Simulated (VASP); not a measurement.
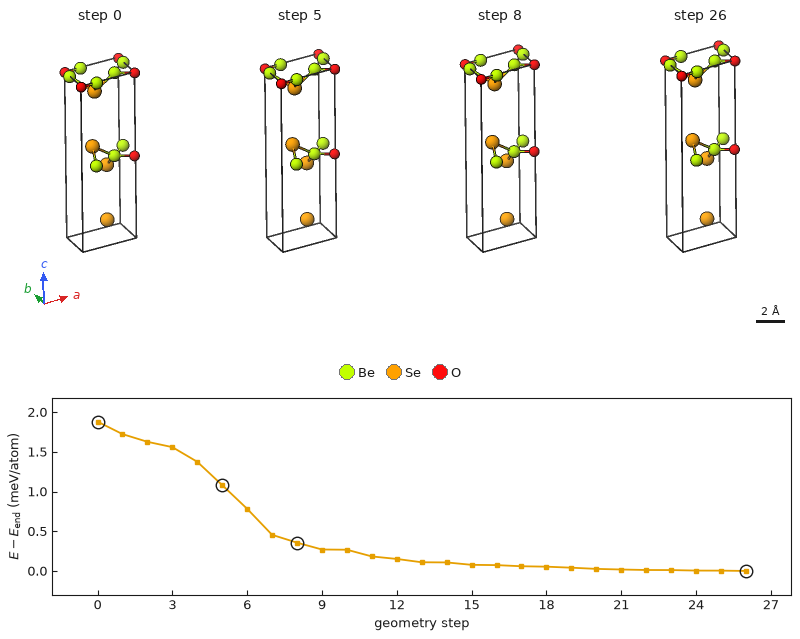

Frames of a relaxation of a crystal of Be$_{3}$Se$_{2}$O (a generated structure, set up in P1), marked on the history of the run. The picture is a ball-and-stick view of the cell of the calculation, seen slightly off an axis.

The run lets cell and atoms move.

These are results of Kohn-Sham DFT of a periodic cell, PBE, VASP PAW PBE potentials, recommended in VASP, not measurements.

Input file:
```
SYSTEM = Be3Se2O
PREC = Accurate
ENCUT = 520
EDIFF = 1E-6
ISMEAR = 0
SIGMA = 0.03
LREAL = .False.
LASPH = .True.
NELM = 120
ALGO = Normal
ISIF = 3
LWAVE = .False.
LCHARG = .False.
GGA = PE
IBRION = 2
NSW = 90
EDIFFG = -0.01
```

Run as
```bash
cat potpaw_PBE.64/Be/POTCAR potpaw_PBE.64/Se/POTCAR potpaw_PBE.64/O/POTCAR > POTCAR
mpirun -np 8 vasp_std > vasp.out
```

Question: What happens along the run?

Answer: Over 26 geometry steps the energy falls by 1.9 meV per atom. The largest force component goes from 0.023 to 0.0087 eV/Å. The pressure goes from 0.18 to −0.01 GPa. The atom that moves furthest relative to the cell is a Se atom (0.058 Å along [−1 0 −1]). By element the largest moves are Se 0.058 Å, O 0.006 Å, Be 0.005 Å. Cell: a 5.319 → 5.308 Å (−0.2 %), b 5.319 → 5.307 Å (−0.2 %), c 12.212 → 13.018 Å (+6.6 %), α 86.8° → 86.1°, β 85.2° → 84.2°. Volume +5.9 %. The space group stays P1 (No. 1). From step 0 to 5: volume +2.0 %, energy −0.8 meV per atom. From step 5 to 8: a Se atom moves most (0.02 Å), volume +1.5 %, energy −0.7 meV per atom. From step 8 to 26: Se atoms move most (0.04 Å), volume +2.4 %, energy −0.4 meV per atom.

Limits of the set-up: without a dispersion correction the spacing of layers or molecules that only dispersion holds together is unreliable.

Run time: the PBE cell relaxation behind this (12 atoms in its input) needed 6.1 min on 8 MPI ranks of AMD EPYC 9R45 (Zen 5). The host was shared, so the time is rough.
